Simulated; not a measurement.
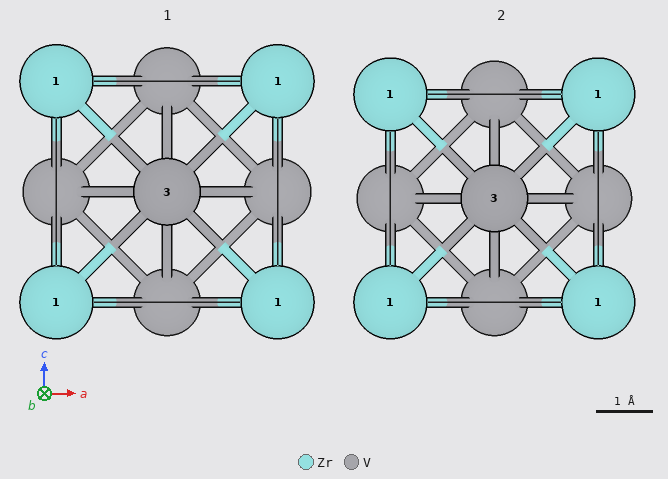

Two geometries of crystalline ZrV3 (built on the Cu3Au (L1_2)_221 type) (coarse preliminary run), drawn at one scale. One is the start of a relaxation, the other its converged end. A ball-and-stick model of the cell of the calculation, seen along the b axis.

Computed with DFT PBE, scalar-relativistic, plane waves, PAW. (plane-wave cutoff 420 eV; k-point mesh 4 × 4 × 4; occupations gaussian; smearing width 0.1 eV; no spin polarisation; cell and atoms relaxed; force threshold 0.04 eV/Å; at most 70 steps)

Question: Which one is relaxed?

Answer: Structure 1 is the relaxed one. Case: Cu3Au (L1_2) type (Pm-3m, No. 221). The atoms keep their places relative to the cell (all moves are under 0.005 Å). The volume changes by +20.4 %, with a = b = c 3.773 → 4.014 Å (+6.4 %). Near-neighbour distances that change, for instance: V–Zr 2.668 → 2.838 Å, V–V 2.668 → 2.838 Å. The space group stays Pm-3m (No. 221). Over 4 accepted moves (6 points after the start) the energy falls by 263 meV per atom. All forces vanish by symmetry, so only the cell relaxes. Pressure: 35.46 GPa at the start and 0.03 GPa at the end. The SCF was repeated twice at an unchanged geometry on a basis and grid sized afresh for the cell, which shifted the energy by 3.4 meV per atom at most.

Limits of the set-up: the k-point mesh may be coarse for a cell with partly filled bands.

The PBE cell relaxation behind this (4 atoms in its input) needed 10 s (wall time) on one thread of Arm Neoverse V1, with a peak memory of 0.33 GiB. Command: `dft run input.yaml --threads 1 --pin off --max-ram 2560MiB --backend cpu --events-out ev --progress --plain --runs-dir out`. The host was shared with other jobs. The program was a development build.
